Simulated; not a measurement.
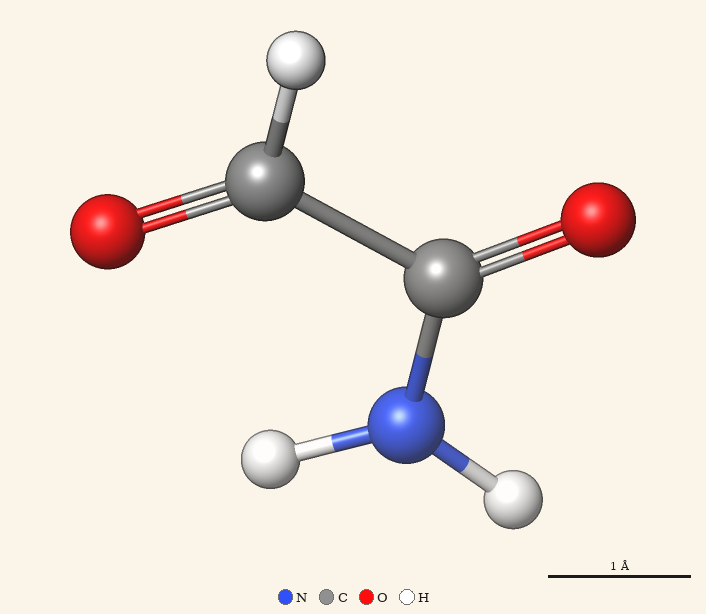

Starting geometry of the run.

Input:

```yaml
crystal:
  periodic: [false, false, false]
  atoms:
    - {symbol: N, position_ang: [-0.788282, -0.804724, 0.426652]}
    - {symbol: C, position_ang: [0.279377, -0.442166, -0.299924]}
    - {symbol: O, position_ang: [0.977930, -1.163938, -0.977229]}
    - {symbol: C, position_ang: [0.587091, 1.051799, -0.216799]}
    - {symbol: O, position_ang: [-0.062513, 1.820960, 0.433138]}
    - {symbol: H, position_ang: [-1.285694, -0.102662, 0.948449]}
    - {symbol: H, position_ang: [-1.083482, -1.764654, 0.446160]}
    - {symbol: H, position_ang: [1.467773, 1.348185, -0.816246]}
basis:
  gaussian: {orbitals: "6-31G*"}
hamiltonian: {xc: {name: BLYP}}
md: {timestep: 2 fs, n_steps: 50, ensemble: nve, temperature: 1500, initial_velocities: maxwell_boltzmann, seed: 717}
```

It was started with:

```sh
dft run in.yaml --threads 2 --pin off --events-out ev --progress --plain --max-ram 4352MiB
```

Result (its end):

```
mean field -7703.98268243 eV, -283.1161416323 hartree, gradient 1.0e-5 eV, S^2 0.000000; 0 other end points of the search recorded, 0 dependent functions left out
the calculation of the forces begins
reference -7703.98289580 eV, -283.1161494736 hartree; 19, 19 occupied and 62, 62 virtual orbitals, 908 factors
908 factors; their error is unknown
mean field -7703.98268243 eV, -283.1161416323 hartree, gradient 2.4e-5 eV, S^2 0.000000; 1 other end points of the search recorded, 0 dependent functions left out
the calculation of the forces begins
reference -7703.98289580 eV, -283.1161494736 hartree; 19, 19 occupied and 62, 62 virtual orbitals, 908 factors
md step    50: t =   100.00 fs  T =   852.7 K  F+E_penalty+E_count = -7703.98268243 eV  E_kin = 0.661337 eV  conserved = -7703.32134543 eV  (51 SCF iters)
Total energy: -7703.98289580 eV, -283.1161494736 hartree
Atom 0 at    -0.850990    -0.868692     0.493453 Å, force     2.724312    -2.626676    -2.290051 eV/Å
Atom 1 at     0.238586    -0.435723    -0.279136 Å, force     2.380662    -2.316978    -1.837546 eV/Å
Atom 2 at     1.036711    -1.120735    -1.020782 Å, force    -2.164048     0.843342     1.702233 eV/Å
Atom 3 at     0.644902     1.077643    -0.231385 Å, force    -4.851817    -3.262925     2.594721 eV/Å
Atom 4 at    -0.061885     1.817243     0.410117 Å, force    -0.343334     1.941514     0.742587 eV/Å
Atom 5 at    -1.297286    -0.132191     0.869380 Å, force    -2.426084     3.386427     2.096015 eV/Å
Atom 6 at    -1.316035    -1.802892     0.569681 Å, force     0.994930     0.872480    -0.543986 eV/Å
Atom 7 at     1.437571     1.293403    -0.806185 Å, force     3.685380     1.162815    -2.463973 eV/Å
Dipole moment:    -0.387911    -0.052130     0.231264 e Å
```

Self-consistency was reached.

The run behind this (8 atoms in its input) took 64 s of wall time on 2 threads of Arm Neoverse V1. The host was shared, and the program was a development build.
